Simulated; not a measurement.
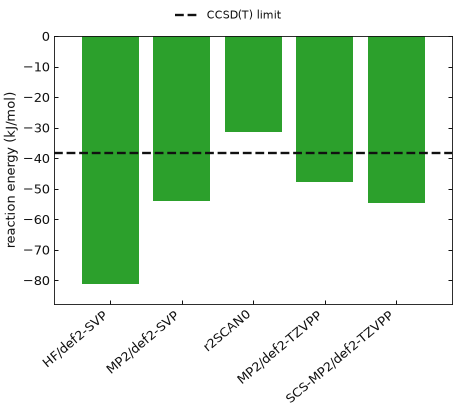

Electronic reaction energy of Al₂SiH₆S ([AlH2][S][AlH][SiH3]) + AlNH₄O ([NH2][AlH][OH]) → AlSiNH₆O ([OH][AlH][NH][SiH3]) + Al₂H₄S ([AlH2][S][AlH2]) (SMILES in brackets) at several levels (functionals in def2-TZVPP unless a basis is named), isolated molecules at PBE0-D4 triple-zeta geometries, minima by their frequencies, no zero-point or thermal terms. The line is frozen-core CCSD(T) at the basis limit (MP2 extrapolated from triple and quadruple zeta, plus CCSD(T) less MP2 in a smaller set). The distance of HF/def2-SVP, MP2/def2-SVP, MP2/def2-TZVPP and SCS-MP2/def2-TZVPP to the limit includes basis error.

What range do the values span, the line included?

From −81.2 kJ/mol (HF/def2-SVP) to −31.5 kJ/mol (r2SCAN0).

What do zero-point energy and temperature add?

Zero-point change −8.6 kJ/mol; at 298.15 K and 1 bar the CCSD(T) limit plus thermal terms gives an enthalpy of reaction of −46.3 and a free energy of −50.2 kJ/mol (harmonic PBE0-D4 modes, ideal gas).

Note: one conformer of each flexible molecule.
